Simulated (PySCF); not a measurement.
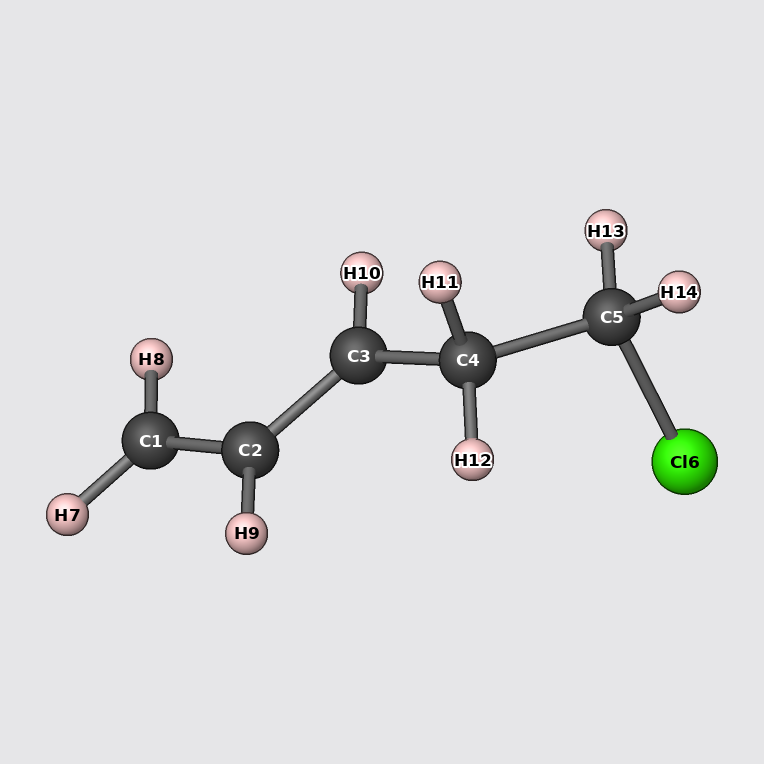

The questions are on isotropic NMR shieldings of the C atoms. Charge +1, singlet. Geometry: an end point of a reaction path computed with GFN2-xTB. Method: GIAO PBE0/pcSseg-1 NMR shielding, non-relativistic, gas phase (PySCF 2.14.0).

Give the isotropic NMR shieldings of the C atoms atom by atom.

| atom | σ (ppm) |
| --- | --- |
| C1 | −26.0 |
| C2 | 33.2 |
| C3 | −78.3 |
| C4 | 121.2 |
| C5 | 130.6 |

The PBE0/pcSseg-1 NMR shielding run behind this (14 atoms in its input) took 47 s (wall time) on one thread (processor not recorded).
